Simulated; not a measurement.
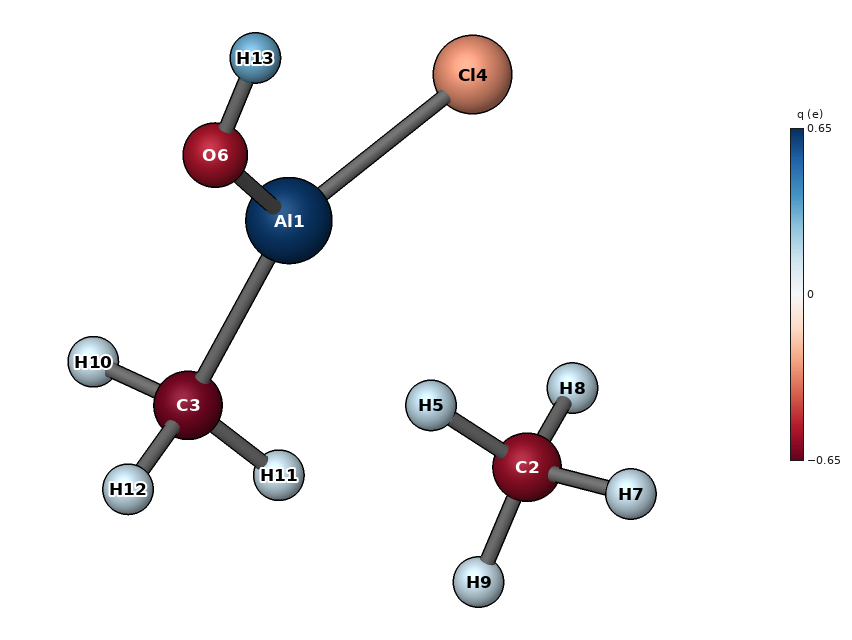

Atoms are coloured by their Mulliken charges. Computed geometry: PBE0-D4/def2-TZVP optimisation. Method: RKS PBE0-D4/def2-TZVP.

List the Mulliken charges.

```json
{"atom": "Al1", "value (e)": "0.63"}
{"atom": "C2", "value (e)": "−0.57"}
{"atom": "C3", "value (e)": "−0.62"}
{"atom": "Cl4", "value (e)": "−0.29"}
{"atom": "H5", "value (e)": "0.17"}
{"atom": "O6", "value (e)": "−0.54"}
{"atom": "H7", "value (e)": "0.15"}
{"atom": "H8", "value (e)": "0.16"}
{"atom": "H9", "value (e)": "0.15"}
{"atom": "H10", "value (e)": "0.15"}
{"atom": "H11", "value (e)": "0.15"}
{"atom": "H12", "value (e)": "0.15"}
{"atom": "H13", "value (e)": "0.32"}
```

Mulliken values depend strongly on the basis set and can even reverse the polarity of a bond.

Timing: the PBE0-D4/def2-TZVP run behind this (13 atoms in its input) took 41 s of wall time on 8 threads of Arm Neoverse V1. The host was shared, so the time is rough. The program was a development build.
